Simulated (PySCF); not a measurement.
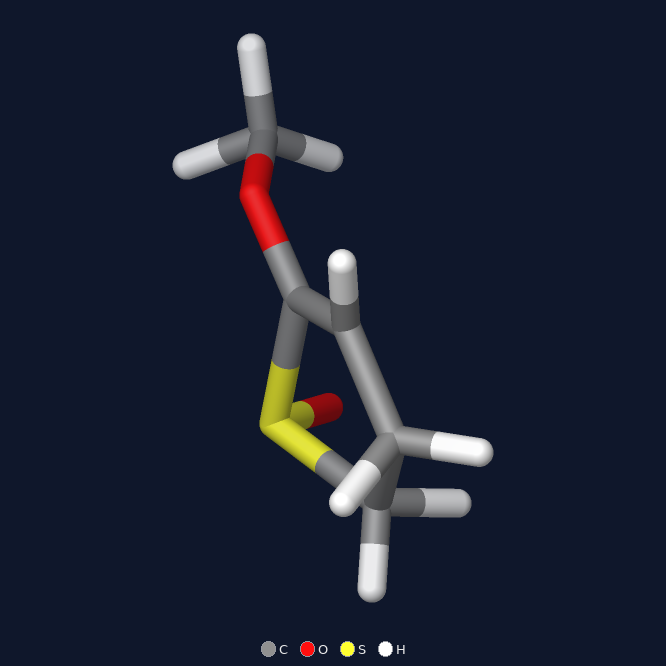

Geometry: a frame of a GFN2-xTB molecular-dynamics simulation, not a minimum. Properties computed with PBE0/pcSseg-1, gas phase (PySCF 2.14.0).

Predict the main results.

The species is C5H8O2S (`COC1=CCC[S@@]1=O`).
- dipole moment: 2.82 D
- HOMO energy (Kohn–Sham orbital): −6.50 eV
- LUMO energy (Kohn–Sham orbital): −0.66 eV
- HOMO–LUMO gap: 5.84 eV

Timing: the PBE0/pcSseg-1 NMR shielding run behind this (16 atoms in its input) needed 72 s of wall time on one thread (processor not recorded).
